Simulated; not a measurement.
BSiNH₇ClO₂: molecular dynamics (part 3 of 3)

The same run, continued: BSiNH₇ClO₂; RKS PBE/def2-SVP. It belongs to a series of runs on one base structure; here: dynamics from the highest image of the converged band.

Geometry of the input (Å):
```
B  -0.1407  -0.0215  0.4429
N  0.2479  0.0854  1.9319
H  -0.3359  -0.4547  2.5783
H  1.2389  -0.1171  2.1084
O  0.9361  -0.2900  -0.3907
H  0.6593  -0.4094  -1.3146
Cl -1.7433  -0.9128  0.1089
O  -0.5293  1.6337  0.4551
Si -1.9724  2.4070  -0.0354
H  -2.2143  2.0632  -1.4732
H  -3.1423  2.0152  0.8200
H  -1.7355  3.8832  0.1108
H  -0.1806  1.3799  1.5088
```

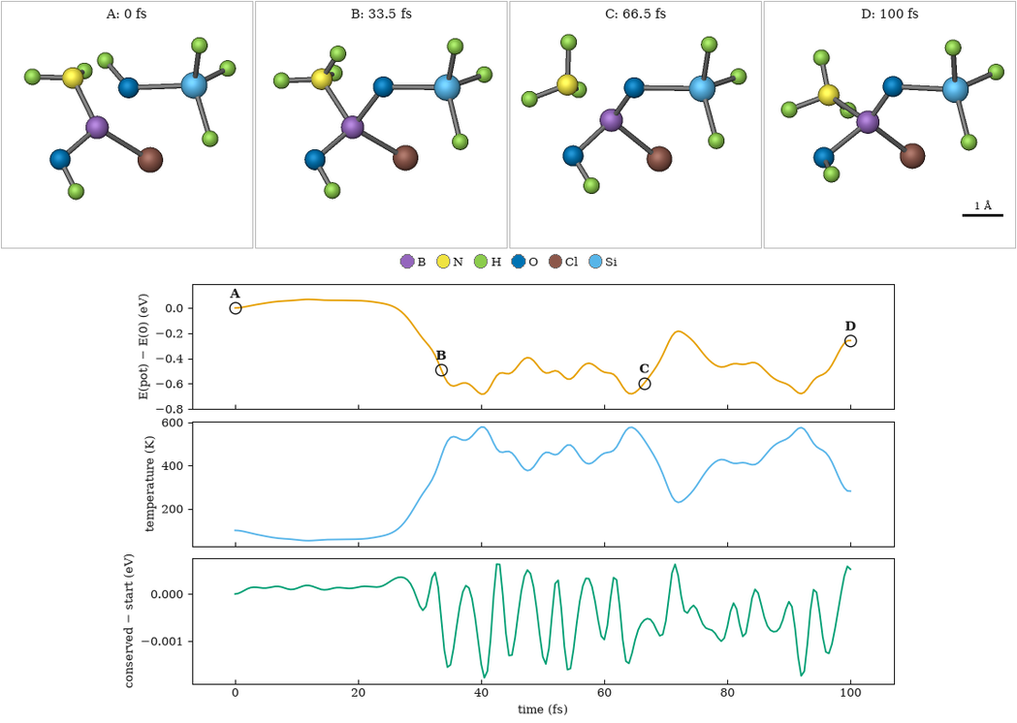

Figure 1. Frames of the molecular dynamics (ball-and-stick, seen at a tilt) above the curves, on which the letters mark them. The trajectory kept here has 201 frames over 100 fs. The temperature starts at 100 K, ranges from 52 to 579 K and averages 434 K over the second half. The potential energy ends 0.258 eV below its first value. The conserved quantity stays within 0.0024 eV. After an unweighted best fit of the last frame on the first, the root-mean-square displacement is 0.61 Å, and H13 has moved furthest (1.66 Å).

```
Total energy: -26751.28921050 eV, -983.0917458107 hartree
Atom 0 at    -0.263833     0.351308     0.402759 Å, force     3.277325    -3.222576    -0.384277 eV/Å
Atom 1 at     0.308581    -0.295894     1.858599 Å, force     0.629331    -2.560411     0.370997 eV/Å
Atom 2 at    -0.424208    -1.065145     1.997523 Å, force     1.105330     0.631427    -0.189724 eV/Å
Atom 3 at     1.266641    -0.755971     1.773360 Å, force    -1.211593     0.364990    -0.625179 eV/Å
Atom 4 at     0.966956    -0.103937    -0.377460 Å, force    -1.591422     0.825182     0.578723 eV/Å
Atom 5 at     1.052354     0.286770    -1.264126 Å, force    -0.284474     0.076496     0.047948 eV/Å
Atom 6 at    -1.720421    -0.859538     0.291283 Å, force    -1.024026    -0.394702    -0.863727 eV/Å
Atom 7 at    -0.647613     1.620323     0.504929 Å, force    -0.584968     2.225500    -0.218039 eV/Å
Atom 8 at    -1.972161     2.354133    -0.238217 Å, force     0.131354     0.648906     0.412234 eV/Å
Atom 9 at    -2.098772     2.006203    -1.694503 Å, force    -0.022940    -0.073088     0.037047 eV/Å
Atom 10 at    -3.264598     2.147433     0.515273 Å, force     0.104568    -0.145437    -0.141331 eV/Å
Atom 11 at    -1.590255     3.803979    -0.072560 Å, force    -0.220345     0.016384    -0.218087 eV/Å
Atom 12 at     0.402153     0.097071     2.771429 Å, force    -0.308140     1.607329     1.193415 eV/Å
Dipole moment:     0.389822    -0.064655     0.601202 e Å
```

### Trajectory as extended XYZ (Å, eV, eV/Å), 8 of the 201 frames kept, from step=0 to step=200
```
13
Properties=species:S:1:pos:R:3:forces:R:3 step=0 time_fs=0.0 energy=-26751.03141 temperature=100.0
B    -0.1407   -0.0215    0.4429   -0.0018  -0.0126   0.0029
N     0.2479    0.0854    1.9319    0.0013  -0.0036  -0.0015
H    -0.3359   -0.4547    2.5783   -0.0021   0.0011  -0.0009
H     1.2389   -0.1171    2.1084   -0.0007   0.0010   0.0006
O     0.9361   -0.2900   -0.3907    0.0005   0.0010   0.0007
H     0.6593   -0.4094   -1.3146    0.0004   0.0002  -0.0004
Cl   -1.7433   -0.9128    0.1089    0.0043   0.0043   0.0000
O    -0.5293    1.6337    0.4551    0.0047   0.0089  -0.0032
Si   -1.9724    2.4070   -0.0354    0.0050   0.0042   0.0174
H    -2.2143    2.0632   -1.4732   -0.0011   0.0002   0.0042
H    -3.1423    2.0152    0.8200   -0.0038  -0.0087  -0.0009
H    -1.7355    3.8832    0.1108    0.0036   0.0013  -0.0099
H    -0.1806    1.3799    1.5088   -0.0101   0.0026  -0.0091
13
Properties=species:S:1:pos:R:3:forces:R:3 step=29 time_fs=14.5 energy=-26750.96997 temperature=56.8
B    -0.1397   -0.0241    0.4549    0.1637  -0.0687  -0.3226
N     0.3028    0.0451    1.9309   -0.0968   0.3097   0.1617
H    -0.2884   -0.3558    2.6684   -0.0601  -0.0867  -0.2644
H     1.2797   -0.2167    2.0984    0.0602   0.0633  -0.0672
O     0.9479   -0.2686   -0.3964   -0.4131  -0.0203   0.1096
H     0.6567   -0.4080   -1.3161    0.0362   0.0499   0.1369
Cl   -1.7529   -0.8763    0.1139   -0.0664  -0.2417  -0.0430
O    -0.5614    1.6065    0.4977   -0.0034  -0.1854  -0.0408
Si   -1.9831    2.3862   -0.0626    0.4070   0.2119  -0.0036
H    -2.1517    2.0920   -1.5180    0.0317  -0.0889  -0.0692
H    -3.2506    2.0560    0.6632    0.0388  -0.0785   0.1500
H    -1.6565    3.8459    0.1022   -0.1464  -0.0038   0.0286
H    -0.1149    1.3233    1.5237    0.0486   0.1393   0.2240
13
Properties=species:S:1:pos:R:3:forces:R:3 step=57 time_fs=28.5 energy=-26751.14059 temperature=176.9
B    -0.1388   -0.0026    0.4382   -0.9603   1.3720  -0.4730
N     0.3431    0.0591    1.9301   -0.2568  -0.1213  -0.0278
H    -0.2983   -0.4642    2.5307   -0.0175   0.0545   0.3141
H     1.3182   -0.2275    2.0774    0.0120   0.1713   0.0221
O     0.9326   -0.2532   -0.3902    0.4357  -0.2912  -0.1916
H     0.6687   -0.3598   -1.3153   -0.0581   0.0169  -0.1749
Cl   -1.7646   -0.8547    0.1169    0.0534  -0.6050   0.0733
O    -0.5889    1.5657    0.5410   -0.2279   0.1888  -0.6611
Si   -1.9710    2.3708   -0.0887    0.8454  -0.3800   0.5909
H    -2.0594    2.0351   -1.5369   -0.1615   0.0676  -0.2430
H    -3.2142    1.9916    0.6584   -0.1328  -0.0349  -0.0481
H    -1.7754    3.8562    0.1213    0.0701  -0.1419  -0.0938
H     0.0187    1.1539    1.7118    0.3984  -0.2968   0.9130
13
Properties=species:S:1:pos:R:3:forces:R:3 step=86 time_fs=43.0 energy=-26751.54768 temperature=463.5
B    -0.2362    0.2446    0.3693    1.4881  -2.3508   0.3305
N     0.3691    0.0394    1.9787    0.4151  -2.8844  -0.0703
H    -0.1469   -0.5953    2.6155   -0.0984  -0.4189  -0.6046
H     1.3519   -0.2799    2.0088   -0.0551  -0.2989  -0.3903
O     0.9223   -0.2541   -0.3981   -1.2773   1.0244   0.6280
H     0.6817   -0.2734   -1.3440    0.0492  -0.0505   0.1381
Cl   -1.7748   -0.8634    0.1236    0.1552  -0.1786   0.1104
O    -0.6274    1.5413    0.5189    0.5704   1.7985  -0.4313
Si   -1.9245    2.3260   -0.1011   -1.3317   0.9544  -0.5294
H    -2.1454    2.1326   -1.5619    0.1520  -0.1408  -0.3195
H    -3.2069    1.9203    0.5548   -0.0547   0.0129   0.2204
H    -1.7475    3.8185    0.0797    0.1447  -0.1820   0.1517
H     0.3918    0.8384    2.5440   -0.1575   2.7147   0.7664
13
Properties=species:S:1:pos:R:3:forces:R:3 step=114 time_fs=57.0 energy=-26751.47440 temperature=411.8
B    -0.2017    0.2532    0.3844   -2.2241   1.6388   1.7186
N     0.4374   -0.0930    2.0826    0.0128   1.8380  -0.7591
H    -0.2112   -0.8375    2.3558    0.2882  -0.1490   0.5120
H     1.3472   -0.3965    1.7097    0.0288  -0.4612   0.5583
O     0.8313   -0.1742   -0.3563    2.1821  -0.6020  -0.8634
H     0.7001   -0.2428   -1.3122   -0.1898   0.0263  -0.0433
Cl   -1.7757   -0.8833    0.1372    0.3213   0.1912   0.3649
O    -0.5836    1.6462    0.4484    1.1686  -1.8491   0.1929
Si   -1.9571    2.3254   -0.1519   -0.0987   1.1074   0.3410
H    -2.0691    2.1348   -1.6294   -0.2205  -0.0310  -0.1910
H    -3.1919    1.9309    0.6072   -0.1203  -0.0130  -0.1537
H    -1.5954    3.7648    0.1878   -0.5271  -0.0007  -0.3253
H     0.5708    0.7389    2.7675   -0.6212  -1.6958  -1.3520
13
Properties=species:S:1:pos:R:3:forces:R:3 step=143 time_fs=71.5 energy=-26751.22475 temperature=236.4
B    -0.2675    0.2827    0.5381    2.1995  -1.2477  -2.1837
N     0.4513   -0.2517    2.0117   -0.7353  -2.3086  -0.5256
H    -0.0002   -1.0577    2.4978   -0.8164   0.6192  -0.4039
H     1.3861   -0.6973    1.9699    0.2720   0.9633  -0.8385
O     0.8618   -0.1140   -0.3399   -0.8977  -0.1910   0.6868
H     0.4507   -0.1521   -1.2202    0.2589   0.0138  -0.2132
Cl   -1.7616   -0.8917    0.1721    0.1399   0.4919   0.5485
O    -0.4815    1.6706    0.4038   -2.5191   0.8836   0.5206
Si   -2.0063    2.3784   -0.2032    1.1388  -0.5078   0.6711
H    -2.1873    2.0780   -1.6545    0.1518  -0.0821  -0.1840
H    -3.2489    1.8959    0.4946    0.1534  -0.0577   0.1657
H    -2.0134    3.8970   -0.0652    0.3740  -0.3748   0.1052
H     0.4475    0.4947    2.6494    0.2801   1.7979   1.6511
13
Properties=species:S:1:pos:R:3:forces:R:3 step=171 time_fs=85.5 energy=-26751.49534 temperature=426.1
B    -0.1622    0.2647    0.4652   -3.2110   1.6957   1.0146
N     0.3874   -0.3478    1.9624   -0.3397   3.5800   0.3726
H    -0.2416   -1.0923    2.2339   -0.1183  -0.7415   0.0967
H     1.2971   -0.5661    1.5661    0.7060  -0.8090   0.4746
O     0.8718   -0.0960   -0.3141    1.9041  -0.5500  -1.7721
H     0.6632   -0.0107   -1.2637    0.1548   0.0643   0.1984
Cl   -1.7393   -0.8783    0.2317    0.0445   0.0788  -0.0183
O    -0.5991    1.7111    0.4162    1.2472  -1.7726   0.6953
Si   -1.9852    2.3824   -0.2223   -0.3217  -0.3799   0.0455
H    -2.1411    1.9901   -1.6694   -0.0404   0.0807  -0.0622
H    -3.1554    1.8347    0.5572   -0.1386   0.3017  -0.0946
H    -1.9469    3.9010   -0.1651    0.1405  -0.2841   0.1283
H     0.4495    0.4182    2.7125   -0.0275  -1.2642  -1.0789
13
Properties=species:S:1:pos:R:3:forces:R:3 step=200 time_fs=100.0 energy=-26751.28917 temperature=281.7
B    -0.2638    0.3513    0.4028    3.2773  -3.2226  -0.3843
N     0.3086   -0.2959    1.8586    0.6293  -2.5604   0.3710
H    -0.4242   -1.0651    1.9975    1.1053   0.6314  -0.1897
H     1.2666   -0.7560    1.7734   -1.2116   0.3650  -0.6252
O     0.9670   -0.1039   -0.3775   -1.5914   0.8252   0.5787
H     1.0524    0.2868   -1.2641   -0.2845   0.0765   0.0479
Cl   -1.7204   -0.8595    0.2913   -1.0240  -0.3947  -0.8637
O    -0.6476    1.6203    0.5049   -0.5850   2.2255  -0.2180
Si   -1.9722    2.3541   -0.2382    0.1314   0.6489   0.4122
H    -2.0988    2.0062   -1.6945   -0.0229  -0.0731   0.0370
H    -3.2646    2.1474    0.5153    0.1046  -0.1454  -0.1413
H    -1.5903    3.8040   -0.0726   -0.2203   0.0164  -0.2181
H     0.4022    0.0971    2.7714   -0.3081   1.6073   1.1934
```

### Key numbers

```json
{"quantity": "outcome", "value": "finished"}
{"quantity": "mean temperature over the second half", "value": "434 K"}
{"quantity": "trajectory", "value": "200 steps, 100 fs"}
{"quantity": "ensemble", "value": "nve"}
{"quantity": "temperature in the input", "value": "100.0 K"}
{"quantity": "time step", "value": "0.5 fs"}
{"quantity": "potential energy (last step)", "value": "−26751.2892 eV"}
{"quantity": "mean-field energy (last step)", "value": "−26751.2892 eV"}
{"quantity": "largest force (length of the vector) (last step)", "value": "4.612 eV/Å"}
{"quantity": "hardware", "value": "4 threads of Intel Xeon (Granite Rapids), 32 GiB of memory available, shared host"}
{"quantity": "wall time", "value": "2.6 min (CPU time 9.6 min)"}
{"quantity": "peak memory", "value": "0.19 GiB"}
```

### Notes

So short a trajectory is not equilibrated.
